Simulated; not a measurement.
# Electron bands of 2H-ZrCl₂ 3 layers, 2H (AA') in an electric field

2H-ZrCl₂ 3 layers, 2H (AA'); a = 3.375 Å in the plane. A PBE calculation by the program (a plane-wave cutoff of 420 eV and 18 × 18 × 1 k-points). The field stands at right angles to the layer. Each panel has its zero at its own valence-band top.

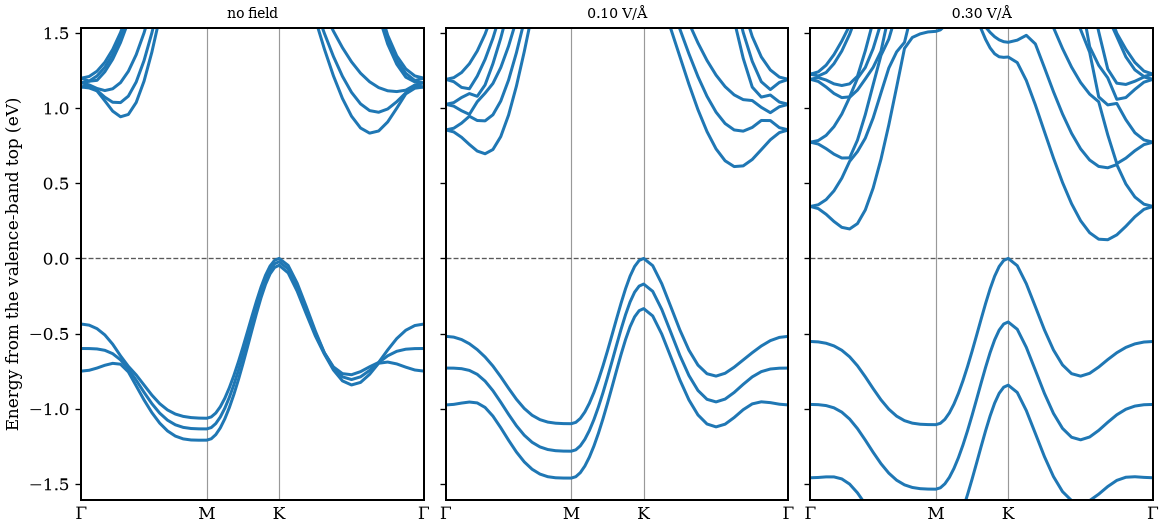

```
   field  gap on the path (eV)  smallest vertical gap (eV)  valence top                               conduction bottom
no field                  0.83                        1.52            K  between Γ and K (about 38 % of the way from Γ)
0.10 V/Å                  0.61                        1.29            K  between Γ and K (about 38 % of the way from Γ)
0.30 V/Å                  0.12                        0.78            K  between Γ and K (about 31 % of the way from Γ)
```

The gap on this path is largest with no field, 0.83 eV, and smallest with 0.30 V/Å, 0.12 eV. PBE as a rule gives too small a gap, so the measured one is probably larger.

Run times and hardware (PBE-D3(BJ), ZrCl2, 9 atoms, k-mesh 18×18×1, cutoff 420 eV), all on 4 threads of Intel Xeon at 2.70GHz, shared host:

| run | runs | wall time |
| --- | --- | --- |
| SCF, bands and DOS | 1 | 41 s |
| SCF and bands | 2 | 37 to 46 s each |
